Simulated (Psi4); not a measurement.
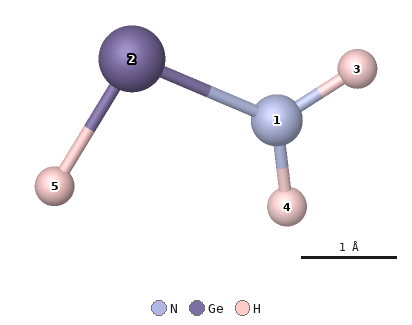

Fig. 1: The input geometry (ball-and-stick view, seen at a tilt; atoms are numbered from 1 in the order of the input). Sticks mark near contacts. Bond lengths as drawn: Ge–H 1.60 Å, Ge–N 1.82 Å and H–N 1.01 Å.

# Run report: GeNH3, property calculation

System: GeNH3.
Method: B3LYP/cc-pVTZ, RKS (Psi4 1.11).

The geometry comes from this level: PBE0-D4/def2-TZVP.

Input file (input.dat)
```
memory 1.6 GB

molecule {
  0 1
  N     -0.15892597    -1.13799307     0.18405932
  Ge     1.86856119     1.61269227     0.49095085
  H      0.34128454    -2.83836864     0.87928957
  H     -1.86138023    -1.17181917    -0.66612846
  H     -0.09505322     3.39621579    -0.96621697
  units au
  symmetry c1
}

set globals {
  basis cc-pVTZ
  reference rks
  puream true
  scf_type cd
  dft_radial_points 99
  dft_spherical_points 590
  cholesky_tolerance 0.001
}

E, wfn = energy("b3lyp", return_wfn=True)
oeprop(wfn, "DIPOLE", "QUADRUPOLE", "MULLIKEN_CHARGES", "LOWDIN_CHARGES")
```

Launched with:
```bash
psi4 input.dat output.dat -n 1
```

What the program printed
```
Psi4 1.11 release

   => Loading Basis Set <=

    Name: CC-PVTZ
    Role: ORBITAL
    Keyword: BASIS

         ---------------------------------------------------------
                                   SCF
                              RKS Reference
                        1 Threads,   1525 MiB Core
         ---------------------------------------------------------

  ==> Geometry <==

    Molecular point group: c1
    Full point group: C1

    Geometry (in Bohr), charge = 0, multiplicity = 1:

       Center              X                  Y                   Z               Mass
    ------------   -----------------  -----------------  -----------------  -----------------
         N           -1.635301563922    -2.266750631731    -0.234973833466    14.003074004430
         GE           0.392185596078     0.483934708269     0.071917696534    73.921177761000
         H           -1.135091053922    -3.967126201731     0.460256416534     1.007825032230
         H           -3.337755823922    -2.300576731731    -1.085161613466     1.007825032230
         H           -1.571428813922     2.267458228269    -1.385250123466     1.007825032230

  Running in c1 symmetry.

  Rotational constants: A =      4.26296  B =      0.35445  C =      0.32724 [cm^-1]
  Rotational constants: A = 127800.40338  B =  10626.19837  C =   9810.48755 [MHz]
  Nuclear repulsion =   98.834761047303033

  Charge       = 0
  Multiplicity = 1
  Electrons    = 42
  Nalpha       = 21
  Nbeta        = 21

  ==> Algorithm <==

  SCF Algorithm Type is CD.
  DIIS enabled.
  MOM disabled.
  Fractional occupation disabled.
  Guess Type is SAD.
  Energy threshold   = 1.00e-06
  Density threshold  = 1.00e-06
  Integral threshold = 1.00e-12

  ==> Primary Basis <==

  Basis Set: CC-PVTZ
    Blend: CC-PVTZ
    Number of shells: 43
    Number of basis functions: 115
    Number of Cartesian functions: 129
    Spherical Harmonics?: true
    Max angular momentum: 3

  ==> DFT Potential <==

   => LibXC <=

    Version 7.1.2

   => Composite Functional: B3LYP <=

    B3LYP Hyb-GGA Exchange-Correlation Functional

    Deriv               =              1
    GGA                 =           TRUE
    Meta                =          FALSE

    Exchange Hybrid     =           TRUE
    MP2 Hybrid          =          FALSE

   => Exchange Functionals <=

    0.0800   Slater exchange
    0.7200         Becke 88

   => Exact (HF) Exchange <=

    0.2000               HF

   => Correlation Functionals <=

    0.1900   Vosko, Wilk & Nusair (VWN5_RPA)
    0.8100   Lee, Yang & Parr

   => LibXC Density Thresholds  <==

    XC_HYB_GGA_XC_B3LYP:  1.00E-15

   => Molecular Quadrature <=

    Radial Scheme          =       TREUTLER
    Pruning Scheme         =           NONE
    Nuclear Scheme         =       TREUTLER

    Blocking Scheme        =         OCTREE
    BS radius alpha        =              1
    Pruning alpha          =              1
    Radial Points          =             99
    Spherical Points       =            590
    Total Points           =         278900
    Total Blocks           =           2049
    Max Points             =            256
    Max Functions          =            115
    Weights Tolerance      =       1.00E-15

  ==> Integral Setup <==

RuntimeError:
Fatal Error: Not enough memory for CD.

Printing out the relevant lines from the Psithon --> Python processed input file:
    core.set_global_option("PUREAM", "true")
    core.set_global_option("SCF_TYPE", "cd")
    core.set_global_option("DFT_RADIAL_POINTS", 99)
    core.set_global_option("DFT_SPHERICAL_POINTS", 590)
    core.set_global_option("CHOLESKY_TOLERANCE", 0.001)
--> E, wfn = energy("b3lyp", return_wfn=True)
    oeprop(wfn, "DIPOLE", "QUADRUPOLE", "MULLIKEN_CHARGES", "LOWDIN_CHARGES")

!----------------------------------------------------------------------------------!
!                                                                                  !
! Fatal Error: Not enough memory for CD.                                           !
!                                                                                  !
!----------------------------------------------------------------------------------!

    Psi4 run time: 0:00:12.15
```

What the run reported

- outcome: refused by the program
- hardware: 1 thread of AMD EPYC (Zen 5), 16 GiB of memory available, shared host

Diagnosis

The program refused the input: “Fatal Error: Not enough memory for CD.”

Cost: the Psi4 run behind this (5 atoms in its input) lasted 13 s of wall time on one thread of AMD EPYC 9R45 (Zen 5). The machine was shared with other jobs.
